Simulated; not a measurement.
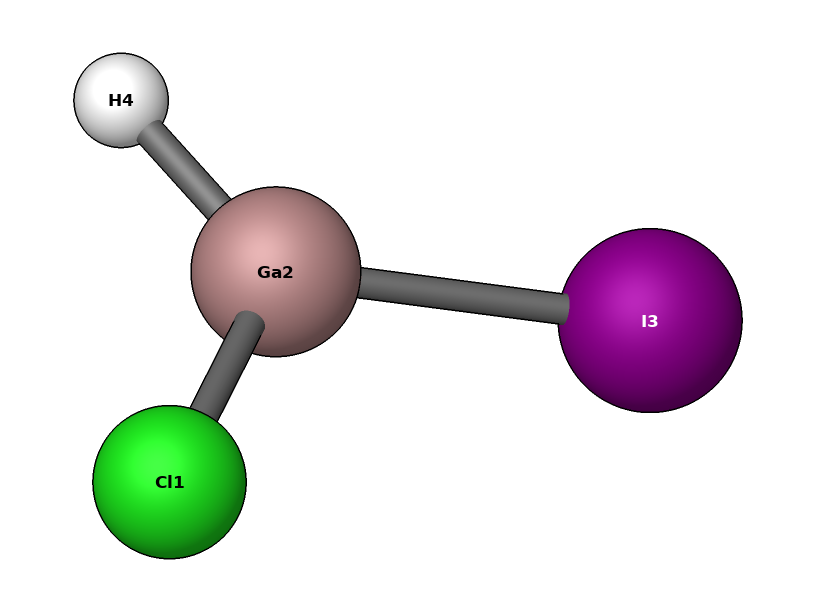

The questions are on Mulliken charges. Computed geometry: PBE-D4/def2-SVP optimisation. No frequency run is at hand to confirm it as a minimum. Properties computed with RKS PBE-D4/def2-SVP, core potentials on I.

Question: Which atom carries the highest charge (most positive or least negative)?

Answer: Ga2 (0.35 e).

Question: And the lowest?

Answer: Cl1 (−0.19 e).

Give the Mulliken charges atom by atom.

```
atom  value (e)
 Cl1      −0.19
 Ga2       0.35
  I3      −0.13
  H4      −0.04
```

Mulliken values depend strongly on the basis set and can even reverse the polarity of a bond.

Run time: the run behind this (4 atoms in its input) needed 4.9 s (wall time) on 4 threads (processor not recorded). The program was a development build.
